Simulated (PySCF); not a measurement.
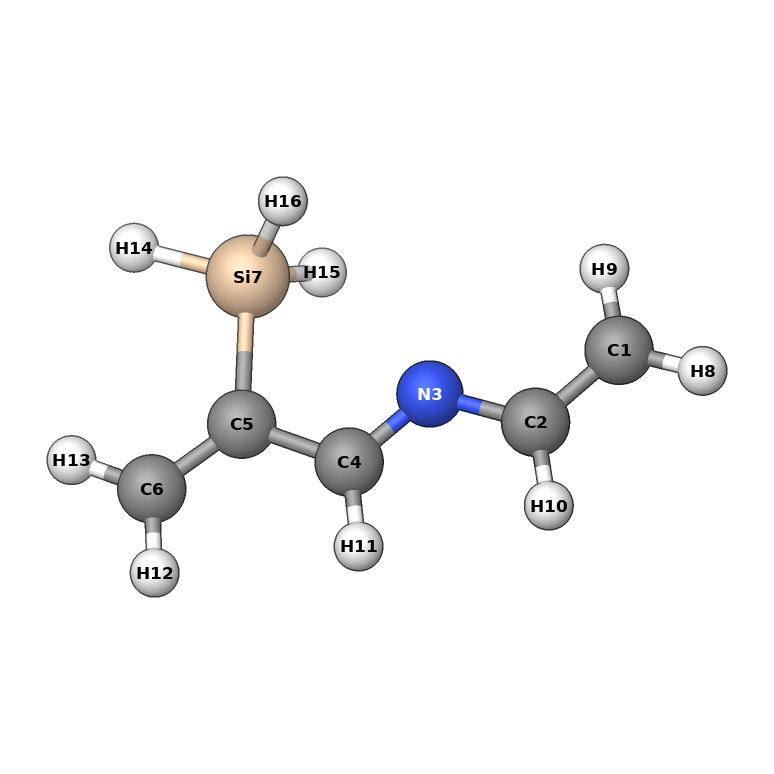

The computed structure is the end point of a GFN2-xTB optimisation. No frequency run is at hand to confirm it as a minimum. Properties computed with B3LYP/pcJ-1 indirect spin-spin coupling, non-relativistic, gas phase (PySCF 2.14.0). Isotopes: 13C, 1H, 15N, 29Si.

Give the spin–spin coupling constants of these pairs, with the number of bonds between them: C2/N3, C5/Si7, Si7/H16, Si7/H15, C1/N3, N3/H10, N3/C5, N3/Si7, N3/C6, N3/H9, N3/H8, Si7/H13, Si7/H11.

```json
{"pair": "C2, N3", "bonds apart": "1", "J (Hz)": "−4.1"}
{"pair": "C5, Si7", "bonds apart": "1", "J (Hz)": "−68.1"}
{"pair": "Si7, H16", "bonds apart": "1", "J (Hz)": "−234.2"}
{"pair": "Si7, H15", "bonds apart": "1", "J (Hz)": "−234.2"}
{"pair": "C1, N3", "bonds apart": "2", "J (Hz)": "−6.5"}
{"pair": "N3, H10", "bonds apart": "2", "J (Hz)": "1.4"}
{"pair": "N3, C5", "bonds apart": "2", "J (Hz)": "−11.3"}
{"pair": "N3, Si7", "bonds apart": "3", "J (Hz)": "3.8"}
{"pair": "N3, C6", "bonds apart": "3", "J (Hz)": "−7.2"}
{"pair": "N3, H9", "bonds apart": "3", "J (Hz)": "−4.6"}
{"pair": "N3, H8", "bonds apart": "3", "J (Hz)": "−8.8"}
{"pair": "Si7, H13", "bonds apart": "3", "J (Hz)": "−9.8"}
{"pair": "Si7, H11", "bonds apart": "3", "J (Hz)": "−5.9"}
```

The geometry is semi-empirical. Around Si such bond lengths and angles can be off by a tenth of an ångström or more and by several degrees, and values that hang on the shape move with them.

Cost: the B3LYP/pcJ-1 indirect spin-spin coupling run behind this (16 atoms in its input) needed 2.8 min of wall time on one thread of Intel Xeon at 2.5 GHz, with a peak memory of 1.1 GiB. The host was shared, so the time is rough.
